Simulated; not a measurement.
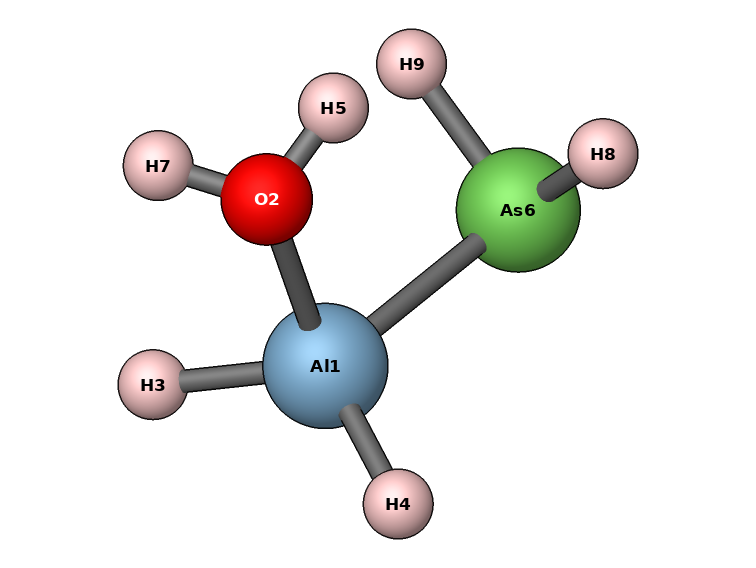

The questions are on Mulliken charges. The computed structure is the end point of a PBE0-D4/def2-TZVP optimisation. Method: RKS PBE0-D4/def2-TZVP.

List the Mulliken charges.

```tsv
atom	value (e)
Al1	0.29
O2	−0.47
H3	−0.14
H4	−0.13
H5	0.36
As6	−0.34
H7	0.37
H8	0.04
H9	0.03
```

Mulliken values depend strongly on the basis set and can even reverse the polarity of a bond.

The PBE0-D4/def2-TZVP run behind this (9 atoms in its input) took 33 s on 4 threads of Arm Neoverse V2. The host was shared, so the time is rough. The program was a development build.
